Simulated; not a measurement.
# Si2Ni: relaxing cell and atoms, part 4 of 4

The task, for Si2Ni: 4 runs in a chain (relaxing cell and atoms).

DFT PBEsol, scalar-relativistic, plane waves, PAW. The steps go on from the part before.

## Step 5: Relaxing cell and atoms

It takes the final geometry of step 2: the cell is strained.

input.yaml

```yaml
crystal:
  lattice:
    - [3.8686483899, 0.0, 0.0]
    - [-1.9343241949, 3.350347784, 0.0]
    - [0.0, 0.0, 9.2254904966]
  atoms:
    - { symbol: Si, position: [0.6666666667, 0.3333333333, 0.0833281034] }
    - { symbol: Ni, position: [0.0, 0.0, 0.1666666667] }
    - { symbol: Si, position: [0.3333333333, 0.6666666667, 0.2500052299] }
    - { symbol: Si, position: [0.0, 0.0, 0.4166614368] }
    - { symbol: Ni, position: [0.3333333333, 0.6666666667, 0.5] }
    - { symbol: Si, position: [0.6666666667, 0.3333333333, 0.5833385632] }
    - { symbol: Si, position: [0.3333333333, 0.6666666667, 0.7499947701] }
    - { symbol: Ni, position: [0.6666666667, 0.3333333333, 0.8333333333] }
    - { symbol: Si, position: [0.0, 0.0, 0.9166718966] }
scf:
  occupations: { method: methfessel_paxton, width: 0.1 }
output:
  forces: true
  stress: true
  eigenvalues: true
  write_density: true
  write_potential: true
  elf: true
  volumetric_format: npy
kpoints:
  mp_grid: { grid: [18, 18, 6] }
hamiltonian:
  xc: pbesol
relax:
  f_tol: 0.005
  adjacent_minimum: "off"
  cell: { stress_tol: 0.03, fix: [a, b, alpha, beta, gamma] }
```

On the command line:

```
> dft run input.yaml --threads 4 --pin off --max-ram 10240MiB --backend cpu --events-out ev --progress --plain --runs-dir out
```

Standard output:

```text
Warning: RAYON_NUM_THREADS=4 ignored (pool sized by the plan → 4); use --threads N
Engine: dft, x86_64-unknown-linux-gnu
Pseudopotentials: kind: paw
Pseudopotential: Si, paw, valence charge 4, recommended cutoff 420 eV (normal), Si.paw
Pseudopotential: Ni, paw, valence charge 18, recommended cutoff 420 eV (normal), Ni.paw
Functional definition: PBEsol
  exchange = pbesol_x
  correlation = pbesol_c
Crystal: 9 atoms, lattice volume = 119.575 Å³
Basis set: ecut = 420 eV, 2347 PW (Γ), exchange–correlation on 54×54×128 points (8 copies of the dense FFT grid, shifted against one another)
Bands: 48, of which v1, the nominal top of the filled ones, is band 39 counted from 1 (38 counted from 0)
Symmetry: 36 space group operations
Space group: R-3m (ITA 166), of the structure as read, at distance tolerance 4.9e-5 Å
k-points: 202 of 1944
Non-local potential: Si, projectors of the file, l = 0: 2, l = 1: 2, l = 2: 2
Non-local potential: Ni, projectors of the file, l = 0: 3, l = 1: 2, l = 2: 3, l = 3: 1
PAW form: soft (Blöchl's): semilocal exchange-correlation on the pseudo side does not see the compensation charge
PAW frozen core: Si, regenerated for the run's functional, and the local potential with it (the file was generated under x = pbe(κ = 0.804, μ = 0.2195149727645171), c = pbe(β = 0.06672455060314922))
PAW frozen core: Ni, regenerated for the run's functional, and the local potential with it (the file was generated under x = pbe(κ = 0.804, μ = 0.2195149727645171), c = pbe(β = 0.06672455060314922))
PAW one-centre angular grid: Si, 110 points (default); XC on 64 Gauss nodes
PAW one-centre angular grid: Ni, 590 points (default); XC on 64 Gauss nodes
Initial density: superposition of atomic densities (neutral atoms: chi_scale 0, normalization atom), corrected by the library's trained network
Initial wavefunctions: pseudopotential atomic-orbital guess
Functional: x = pbesol(κ = 0.804, μ = 0.12345679012345678), c = pbesol(β = 0.046)
SCF iter   1: F=—  HF=-21147.928985 eV  |F-HF|=—  |Δ(HF+E_count)|=         —  Δρ=2.14e-2  dr2=3.35e-1  ethr=1.77e-3  ⟨swp⟩=7.8  Hψ=42098  notcnv=0  defer=5
preconditioner: auto → Kerker (q_TF=auto, 2.541 Å⁻¹)  [metal: Δε(μ)=0.001 eV  Ē_g=7.349 eV  σ=0.100 eV  W_gap=0.01  n_scr=36 (ndim 8)  ℏωp=25.0 eV  f_vac=0.000  D(μ)=2.55/eV (n_scr^D=10)]
SCF iter   2: F=—  HF=-21147.889003 eV  |F-HF|=—  |Δ(HF+E_count)|=   4.00e-2  S|Δr|=    0.00e0  Δρ=5.21e-3  dr2=2.33e-2  ethr=4.30e-4  ⟨swp⟩=2.5  Hψ=14806  notcnv=0  defer=520
SCF iter   3: F=—  HF=-21147.886443 eV  |F-HF|=—  |Δ(HF+E_count)|=   2.56e-3  S|Δr|=    0.00e0  Δρ=1.03e-3  dr2=1.21e-3  ethr=2.98e-5  ⟨swp⟩=1.2  Hψ=9658  notcnv=0  defer=520
SCF iter   4: F=—  HF=-21147.886204 eV  |F-HF|=—  |Δ(HF+E_count)|=   2.39e-4  S|Δr|=    0.00e0  Δρ=1.45e-4  dr2=1.17e-5  ethr=1.56e-6  ⟨swp⟩=2.0  Hψ=13556  notcnv=0  defer=520
SCF iter   5: F=—  HF=-21147.886239 eV  |F-HF|=—  |Δ(HF+E_count)|=   3.52e-5  S|Δr|=    0.00e0  Δρ=1.10e-4  dr2=7.53e-6  ethr=1.49e-8  ⟨swp⟩=2.0  Hψ=17079  notcnv=0  defer=520
SCF iter   6: F=—  HF=-21147.886238 eV  |F-HF|=—  |Δ(HF+E_count)|=   9.79e-7  S|Δr|=    0.00e0  Δρ=1.32e-5  dr2=2.08e-7  ethr=9.65e-9  ⟨swp⟩=2.0  Hψ=12231  notcnv=0  defer=520
SCF iter   7: F=-21147.886238 eV  HF=-21147.886238 eV  |F-HF|=6.33e-10  |Δ(HF+E_count)|=   1.23e-8  S|Δr|=    0.00e0  Δρ=1.73e-6  dr2=3.65e-9  ethr=1.28e-10  ⟨swp⟩=14.0  Hψ=70069  notcnv=0
SCF 1 converged in 7 iterations: F = -21147.886238 eV  dr2 = 3.65e-9
relax step   1: F+E_penalty+E_count = -21147.88623798 eV  Δ(F+E_penalty+E_count) = +0.000e0 eV  max|allowed force component| = 2.179e-1 eV/Å  Δτ_max = 0.0000 Å  P = -2.662 GPa  Ω = 119.575 Å³  fix = [a, b, alpha, beta, gamma]  reactions: a -4.954, b -4.954 GPa  (7 SCF iters, dr2 threshold 1.00e-7 eV, accepted)
Crystal: 9 atoms, lattice volume = 119.670 Å³
Initial density: handed on by an earlier stage of this run
Initial wavefunctions: those handed on with the density
iter 1 solved again at ethr=3.60e-7 eV; its pass at ethr=3.10e-3 eV (dr2=2.81e-4 eV) is discarded
SCF iter   1: F=—  HF=-21147.894331 eV  |F-HF|=—  |Δ(HF+E_count)|=         —  Δρ=6.02e-4  dr2=3.26e-4  ethr=3.60e-7  ⟨swp⟩=2.7  Hψ=44207  notcnv=0
preconditioner: auto → Kerker (q_TF=auto, 2.540 Å⁻¹)  [metal: Δε(μ)=0.001 eV  Ē_g=7.381 eV  σ=0.100 eV  W_gap=0.00  n_scr=36 (ndim 8)  ℏωp=24.9 eV  f_vac=0.001  D(μ)=2.62/eV (n_scr^D=10)]
SCF iter   2: F=—  HF=-21147.894275 eV  |F-HF|=—  |Δ(HF+E_count)|=   5.62e-5  S|Δr|=    0.00e0  Δρ=3.35e-4  dr2=1.25e-4  ethr=3.60e-7  ⟨swp⟩=1.0  Hψ=9727  notcnv=0
SCF iter   3: F=—  HF=-21147.894236 eV  |F-HF|=—  |Δ(HF+E_count)|=   3.86e-5  S|Δr|=    0.00e0  Δρ=7.04e-5  dr2=4.24e-6  ethr=1.60e-7  ⟨swp⟩=2.0  Hψ=14541  notcnv=0
SCF iter   4: F=-21147.894235 eV  HF=-21147.894235 eV  |F-HF|=4.68e-7  |Δ(HF+E_count)|=   1.09e-6  S|Δr|=    0.00e0  Δρ=2.43e-5  dr2=5.58e-7  ethr=1.15e-9  ⟨swp⟩=11.5  Hψ=86928  notcnv=0
SCF 2 converged in 4 iterations: F = -21147.894235 eV  dr2 = 5.58e-7
relax step   2: F+E_penalty+E_count = -21147.89423464 eV  Δ(F+E_penalty+E_count) = -7.997e-3 eV  max|allowed force component| = 1.266e-1 eV/Å  Δτ_max = 0.0069 Å  P = -2.832 GPa  Ω = 119.670 Å³  energy of the carried Pulay correction = -2.898e-5 eV  fix = [a, b, alpha, beta, gamma]  reactions: a -4.814, b -4.814 GPa  (4 SCF iters, dr2 threshold 9.00e-7 eV, accepted)
Crystal: 9 atoms, lattice volume = 119.819 Å³
iter 1 solved again at ethr=7.22e-7 eV; its pass at ethr=3.10e-3 eV (dr2=5.63e-4 eV) is discarded
SCF iter   1: F=—  HF=-21147.898576 eV  |F-HF|=—  |Δ(HF+E_count)|=         —  Δρ=8.41e-4  dr2=6.43e-4  ethr=7.22e-7  ⟨swp⟩=2.7  Hψ=44459  notcnv=0
preconditioner: auto → Kerker (q_TF=auto, 2.540 Å⁻¹)  [metal: Δε(μ)=0.004 eV  Ē_g=7.371 eV  σ=0.100 eV  W_gap=0.04  n_scr=36 (ndim 8)  ℏωp=24.9 eV  f_vac=0.001  D(μ)=2.62/eV (n_scr^D=10)]
SCF iter   2: F=—  HF=-21147.898458 eV  |F-HF|=—  |Δ(HF+E_count)|=   1.18e-4  S|Δr|=    0.00e0  Δρ=4.65e-4  dr2=2.44e-4  ethr=7.22e-7  ⟨swp⟩=1.1  Hψ=9731  notcnv=0
SCF iter   3: F=—  HF=-21147.898383 eV  |F-HF|=—  |Δ(HF+E_count)|=   7.48e-5  S|Δr|=    0.00e0  Δρ=1.20e-4  dr2=1.18e-5  ethr=3.12e-7  ⟨swp⟩=2.0  Hψ=14532  notcnv=0
SCF iter   4: F=—  HF=-21147.898380 eV  |F-HF|=—  |Δ(HF+E_count)|=   3.00e-6  S|Δr|=    0.00e0  Δρ=3.44e-5  dr2=1.23e-6  ethr=1.51e-8  ⟨swp⟩=2.1  Hψ=14546  notcnv=0
SCF iter   5: F=-21147.898380 eV  HF=-21147.898380 eV  |F-HF|=3.58e-8  |Δ(HF+E_count)|=   7.60e-8  S|Δr|=    0.00e0  Δρ=9.55e-6  dr2=1.16e-7  ethr=1.15e-9  ⟨swp⟩=10.6  Hψ=71135  notcnv=0
SCF 3 converged in 5 iterations: F = -21147.898380 eV  dr2 = 1.16e-7
relax step   3: F+E_penalty+E_count = -21147.89838015 eV  Δ(F+E_penalty+E_count) = -4.146e-3 eV  max|allowed force component| = 2.136e-3 eV/Å  Δτ_max = 0.0095 Å  P = -3.055 GPa  Ω = 119.819 Å³  energy of the carried Pulay correction = -7.442e-5 eV  fix = [a, b, alpha, beta, gamma]  reactions: a -4.613, b -4.613 GPa  (5 SCF iters, dr2 threshold 9.00e-7 eV, accepted)
Crystal: 9 atoms, lattice volume = 119.840 Å³
iter 1 solved again at ethr=1.41e-9 eV; its pass at ethr=3.10e-3 eV (dr2=1.10e-6 eV) is discarded
SCF iter   1: F=—  HF=-21147.898370 eV  |F-HF|=—  |Δ(HF+E_count)|=         —  Δρ=3.31e-5  dr2=1.16e-6  ethr=1.41e-9  ⟨swp⟩=2.1  Hψ=43143  notcnv=0
preconditioner: auto → Kerker (q_TF=auto, 2.540 Å⁻¹)  [metal: Δε(μ)=0.003 eV  Ē_g=7.370 eV  σ=0.100 eV  W_gap=0.02  n_scr=36 (ndim 8)  ℏωp=24.9 eV  f_vac=0.001  D(μ)=2.61/eV (n_scr^D=10)]
SCF iter   2: F=—  HF=-21147.898378 eV  |F-HF|=—  |Δ(HF+E_count)|=   8.29e-6  S|Δr|=    0.00e0  Δρ=1.59e-5  dr2=4.11e-7  ethr=1.41e-9  ⟨swp⟩=1.1  Hψ=9740  notcnv=0
SCF iter   3: F=—  HF=-21147.898378 eV  |F-HF|=—  |Δ(HF+E_count)|=   9.91e-8  S|Δr|=    0.00e0  Δρ=8.29e-6  dr2=7.35e-8  ethr=5.27e-10  ⟨swp⟩=2.5  Hψ=14813  notcnv=0
SCF iter   4: F=—  HF=-21147.898378 eV  |F-HF|=—  |Δ(HF+E_count)|=   9.83e-9  S|Δr|=    0.00e0  Δρ=3.21e-6  dr2=1.41e-8  ethr=9.42e-11  ⟨swp⟩=2.0  Hψ=13873  notcnv=0
SCF iter   5: F=-21147.898378 eV  HF=-21147.898378 eV  |F-HF|=1.46e-11  |Δ(HF+E_count)|=  7.57e-10  S|Δr|=    0.00e0  Δρ=5.49e-7  dr2=5.85e-10  ethr=1.11e-11  ⟨swp⟩=7.0  Hψ=53871  notcnv=0
SCF 4 converged in 5 iterations: F = -21147.898378 eV  dr2 = 5.85e-10
relax step   4: F+E_penalty+E_count = -21147.89837807 eV  Δ(F+E_penalty+E_count) = +2.082e-6 eV  max|allowed force component| = 1.172e-5 eV/Å  Δτ_max = 0.0001 Å  P = -3.081 GPa  Ω = 119.840 Å³  energy of the carried Pulay correction = -8.080e-5 eV  fix = [a, b, alpha, beta, gamma]  reactions: a -4.622, b -4.622 GPa  (5 SCF iters, dr2 threshold 8.67e-9 eV, accepted)
Initial wavefunctions: pseudopotential atomic-orbital guess (no wavefunctions were taken with the density)
iter 1 solved again at ethr=3.59e-6 eV; its pass at ethr=3.10e-3 eV (dr2=2.80e-3 eV) is discarded
SCF iter   1: F=—  HF=-21147.898411 eV  |F-HF|=—  |Δ(HF+E_count)|=         —  Δρ=1.29e-4  dr2=4.15e-7  ethr=3.59e-6  ⟨swp⟩=2.7  Hψ=61728  notcnv=0
eigensolver tolerance schedule: the retry pair's looser diagonalisation over-reported the residual by 6741.75 of it (diagonalisation noise at an unbounded share of the residual, at the tolerance the schedule requests for it); recorded, not acted on — ethr = c·dr2/N_el stays at c = 1.0e-1
SCF iter   2: F=—  HF=-21147.898451 eV  |F-HF|=—  |Δ(HF+E_count)|=   4.00e-5  S|Δr|=    0.00e0  Δρ=6.55e-5  dr2=1.06e-7  ethr=5.32e-10  ⟨swp⟩=3.0  Hψ=22418  notcnv=0
SCF iter   3: F=—  HF=-21147.898462 eV  |F-HF|=—  |Δ(HF+E_count)|=   1.07e-5  S|Δr|=    0.00e0  Δρ=3.54e-6  dr2=8.18e-9  ethr=1.36e-10  ⟨swp⟩=1.0  Hψ=9689  notcnv=0
SCF iter   4: F=—  HF=-21147.898462 eV  |F-HF|=—  |Δ(HF+E_count)|=   1.84e-9  S|Δr|=    0.00e0  Δρ=5.09e-7  dr2=2.46e-10  ethr=1.05e-11  ⟨swp⟩=2.0  Hψ=11896  notcnv=0
SCF iter   5: F=—  HF=-21147.898462 eV  |F-HF|=—  |Δ(HF+E_count)|=    0.00e0  S|Δr|=    0.00e0  Δρ=1.50e-7  dr2=4.09e-11  ethr=1.00e-12  ⟨swp⟩=8.3  Hψ=53390  notcnv=0
SCF iter   6: F=-21147.898462 eV  HF=-21147.898462 eV  |F-HF|=0.00e0  |Δ(HF+E_count)|=  1.82e-11  S|Δr|=    0.00e0  Δρ=1.11e-7  dr2=8.43e-12  ethr=1.00e-12  ⟨swp⟩=5.2  Hψ=39760  notcnv=0
SCF 5 converged in 6 iterations: F = -21147.898462 eV  dr2 = 8.43e-12
relax step   5: F+E_penalty+E_count = -21147.89846195 eV  Δ(F+E_penalty+E_count) = -8.389e-5 eV  max|allowed force component| = 2.750e-5 eV/Å  Δτ_max = 0.0000 Å  P = -3.081 GPa  Ω = 119.840 Å³  fix = [a, b, alpha, beta, gamma]  reactions: a -4.623, b -4.623 GPa  stress off target by 3.50e-3 GPa on what of the cell is left free  SCF on the basis re-selected at this cell (its energy is not comparable with the rows above)  (6 SCF iters)
basis re-selected at this cell: Δ(F+E_penalty+E_count) = -8.389e-5 eV, ΔP = +0.000 GPa vs the last step (what re-selecting the basis moved, of the pressure what is left beyond the Pulay correction that the steps carried, after the strain that the cell walked since its last selection, with what the two solves' SCF thresholds leave and, on support functions, any second-order correction that the steps lacked; it is no measure of the basis error at this ecutwfc). This SCF's stress stands 3.50e-3 GPa from its target on what of the cell is left free (relax.cell.stress_tol is 3.00e-2 GPa) and its largest allowed force component is 2.75e-5 eV/Å (relax.f_tol is 5.00e-3 eV/Å): within both
SCF converged after 6 iterations
Stability not checked: this state was not tested for a lower state beside it, because cold or Methfessel-Paxton smearing, or corrected tetrahedra, fill the levels in a way that the test cannot read (fill_not_monotonic; see scf.lower_state_search)
Free energy (F): -21147.898462 eV
Harris-Foulkes:  -21147.898462 eV  (|F-HF|=0.00e0)
Internal energy: -21147.898479 eV  (E = F + TS)
E sigma→0 (E₀):  -21147.898466 eV
Entropy (-TS):   0.000017 eV (0.002 meV/atom)
Fermi energy:    12.956250 eV
--- Per-component energies (eV) ---
  E_band       = -1047.405141
  E_kinetic    = 1110.628645
  E_local      = -14763.289513  (includes V_loc(G=0)·N_el)
  E_nonlocal   = 2042.447136
  E_hartree    = 6377.318728
  E_xc         = -593.786479
  E_vxc        = -625.457421  (∫ρ·V_xc dr)
  E_paw        = -7767.084644  (= ΣΔE_a)
  E_vpaw       = -1566.373440  (= ΣTr[D̂ρ^β])
  E_aug_tail   = 0.001545  (compensation charges beyond the density's cutoff)
  E_ewald      = -7554.915127
  E_core_change = 0.781230  (= ΣΔE_core)
  E_smearing   = 0.000017  (= −TS)
  E_closure    = -0.000000  (closes the sum)
  Σ components = -21147.898462   (vs F -21147.898462, Δ=0.00e0)
--- Forces (eV/Å), atoms counted from 1 ---
  atom   1  Si     0.00000000     0.00000000    -0.00002750
  atom   2  Ni     0.00000000     0.00000000    -0.00000000
  atom   3  Si    -0.00000000    -0.00000000     0.00002750
  atom   4  Si     0.00000000     0.00000000    -0.00002750
  atom   5  Ni     0.00000000     0.00000000     0.00000000
  atom   6  Si    -0.00000000    -0.00000000     0.00002750
  atom   7  Si     0.00000000     0.00000000    -0.00002750
  atom   8  Ni     0.00000000     0.00000000     0.00000000
  atom   9  Si    -0.00000000    -0.00000000     0.00002750
  max |Σ_I F_I| component: 2.16e-17 eV/Å
--- Stress (GPa, compression-positive) ---
       -4.623224      -0.000000       0.000000
       -0.000000      -4.623224      -0.000000
        0.000000       0.000000       0.003498
  P = ⅓ Tr σ = -3.0810 GPa (-30.810 kbar)
--- Band table (eV; the first three rows and the last of 202) ---
  k-point 0: bands = ["-91.2924", "-91.2924", "-91.2924", "-51.8398", "-51.8398", "-51.8398", "-51.8398", "-51.8397", "-51.8397", "-51.8302", "-51.8302", "-51.8294", "-0.7792", "0.8650", "0.8650", "5.1875", "5.1875", "7.8018", "7.8018", "7.8977", "8.1444", "8.1444", "8.1444", "8.1444", "9.4976", "9.4976", "9.4976", "9.4976", "9.5298", "9.5298", "9.8525", "9.8525", "12.1642", "12.1642", "12.1642", "12.1642", "12.5772", "14.1753", "14.1753", "14.6131", "14.6131", "14.8522", "14.9230", "14.9230", "14.9230", "14.9230", "15.0887", "15.0887"]
  k-point 1: bands = ["-91.2924", "-91.2924", "-91.2924", "-51.8399", "-51.8399", "-51.8398", "-51.8398", "-51.8397", "-51.8397", "-51.8303", "-51.8300", "-51.8295", "-0.7322", "0.3735", "1.4288", "4.4236", "5.9171", "7.8042", "7.8166", "7.8166", "8.0805", "8.0805", "8.1862", "8.1862", "9.4472", "9.4472", "9.5177", "9.5198", "9.5198", "9.5872", "9.5872", "10.3444", "11.8078", "11.8078", "12.5702", "12.5702", "12.6014", "13.9623", "14.1428", "14.3063", "14.3063", "14.3210", "14.7596", "14.7596", "15.1616", "15.1616", "15.4035", "15.4035"]
  k-point 2: bands = ["-91.2924", "-91.2924", "-91.2924", "-51.8399", "-51.8399", "-51.8398", "-51.8398", "-51.8397", "-51.8397", "-51.8304", "-51.8299", "-51.8296", "-0.5919", "-0.0363", "2.0380", "3.6813", "6.5705", "7.5358", "7.8591", "7.8591", "8.0025", "8.0025", "8.2074", "8.2074", "9.3250", "9.4397", "9.4397", "9.4934", "9.4934", "9.6828", "9.6828", "10.9980", "11.5489", "11.5489", "12.4593", "12.9963", "12.9963", "13.4631", "13.7043", "13.8663", "13.8663", "14.3989", "14.6658", "14.6658", "15.4165", "15.4661", "15.4661", "15.7701"]
  k-point 201: bands = ["-91.2924", "-91.2924", "-91.2924", "-51.8403", "-51.8403", "-51.8403", "-51.8401", "-51.8401", "-51.8401", "-51.8299", "-51.8299", "-51.8299", "3.4024", "3.4024", "3.4024", "3.6816", "3.6816", "3.6816", "6.9791", "6.9791", "6.9791", "7.0146", "7.0146", "7.0146", "8.8854", "8.8854", "8.8854", "9.4048", "9.4048", "9.4048", "9.6258", "9.6258", "9.6258", "10.0693", "10.0693", "10.0693", "10.7684", "10.7684", "10.7684", "14.7825", "14.7825", "14.7825", "15.2143", "15.2143", "15.2143", "18.4058", "18.4058", "18.4058"]
--- Relaxed structure (4 steps of the walk, 4 accepted, 1 SCFs on fresh bases) ---
  F+E_penalty+E_count = -21147.89846195 eV   max|allowed force component| = 2.750e-5 eV/Å   (the final SCF, on the basis selected at the relaxed cell)
  cell:  # Å, volume = 119.8402 Å³
    - [3.8686483899212663, -2.886744147283402e-11, -1.072649117937068e-84]
    - [-1.9343241949356331, 3.3503477839960167, 4.259425396873043e-83]
    - [-2.557925467238712e-84, 1.1581037345782277e-82, 9.24599241970148]
  atoms:
    - { symbol: Si, position: [0.6666666666666666, 0.3333333333333333, 0.08510635925962746] }
    - { symbol: Ni, position: [-2.839830582233538e-35, 9.58074638070837e-36, 0.16666666666666666] }
    - { symbol: Si, position: [0.33333333333333337, 0.6666666666666666, 0.2482269740737058] }
    - { symbol: Si, position: [-1.5693269084188314e-19, 3.138653816878223e-19, 0.4184396925929607] }
    - { symbol: Ni, position: [0.33333333333333337, 0.6666666666666666, 0.49999999999999994] }
    - { symbol: Si, position: [0.6666666666666666, 0.3333333333333333, 0.581560307407039] }
    - { symbol: Si, position: [0.3333333333333333, 0.6666666666666666, 0.751773025926294] }
    - { symbol: Ni, position: [0.6666666666666666, 0.3333333333333333, 0.8333333333333331] }
    - { symbol: Si, position: [1.5693269084188314e-19, -3.138653816878223e-19, 0.9148936407403724] }
```

Run time: 75 s. Hardware: 4 threads of Intel Xeon 6975P-C (Granite Rapids), shared host; peak memory 1.2 GiB.

The steps of the relaxation:

| step | E - E(step 1) (eV/cell) | largest force component (eV/Å) | pressure (GPa) | volume (Å³) |
| --- | --- | --- | --- | --- |
| 1 | 0.0000 | 0.2179 | -2.66 | 119.57 |
| 2 | -0.0080 | 0.1266 | -2.83 | 119.67 |
| 3 | -0.0121 | 0.0021 | -3.06 | 119.82 |
| 4 | -0.0121 | 0.0000 | -3.08 | 119.84 |
| 5 | -0.0122 | 0.0000 | -3.08 | 119.84 |

Step 1 is the start. Step 5 repeats the geometry before it on a plane-wave basis chosen anew for that cell, so its energy need not be comparable with the rows above.

|  | before | after | change |
| --- | --- | --- | --- |
| a (Å) | 3.869 | 3.869 | 0.0 % |
| b (Å) | 3.869 | 3.869 | 0.0 % |
| c (Å) | 9.225 | 9.246 | +0.2 % |
| volume (Å³/atom) | 13.29 | 13.32 | +0.2 % |
| shortest distance (Å) | 2.306 | 2.328 | +0.9 % |
| space group (0.01 Å) | R-3m | R-3m | same |

Forces and stress were held to the start's 36 operations: a distortion of lower symmetry was not tested.

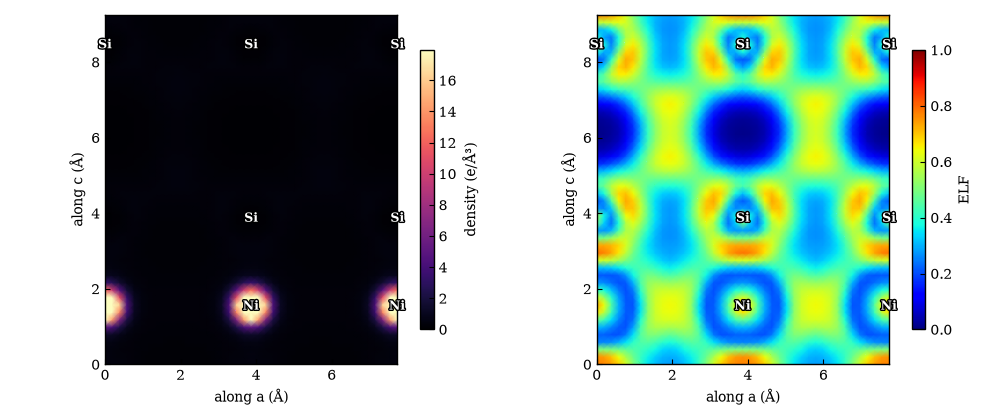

Density (left) and ELF (right) in a lattice plane of the grid's cell (edges 3.87 and 9.25 Å, at 0.000 of the third edge), which holds Ni and Si. Only atoms in the plane are labelled; the density scale stops at 17.95 e/Å³. Both are smooth fields of the valence electrons: close to the nuclei they are not physical.

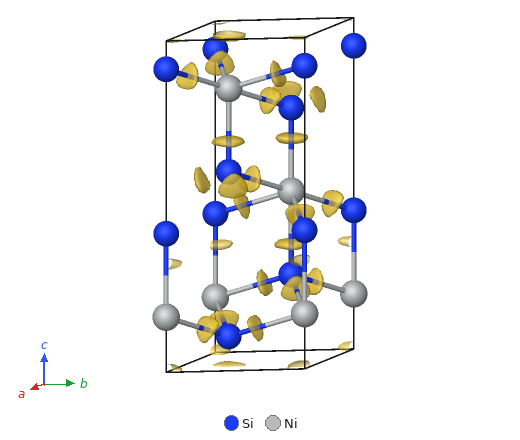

Surface of ELF = 0.73, drawn in one cell.

The highest ELF values outside the cores: 0.79 on the Si–Ni line, 0.9 Å from Si.

## Step 6: The runs side by side

The summary covers parts 1 to 4.

```
step  volume (Å³/atom)  pressure (GPa)  energy above the lowest (meV/atom)  gap on the mesh (eV)  time
   2             13.05             0.0                                 0.0                  0.00  52 s
   3             13.14            -1.1                                 0.6                  0.00  47 s
   4             13.23            -2.1                                 2.6                  0.00  79 s
   5             13.32            -3.1                                 5.8                  0.00  75 s
```

```
                           quantity                                                                      value
relaxed cell, step 2 (conventional)  a = 5.391 Å, b = 5.391 Å, c = 5.391 Å, α = 90.00°, β = 90.00°, γ = 90.00°
```

**Reading.** Spin polarisation is off in the runs that give these values; a magnetic solution could lie lower.
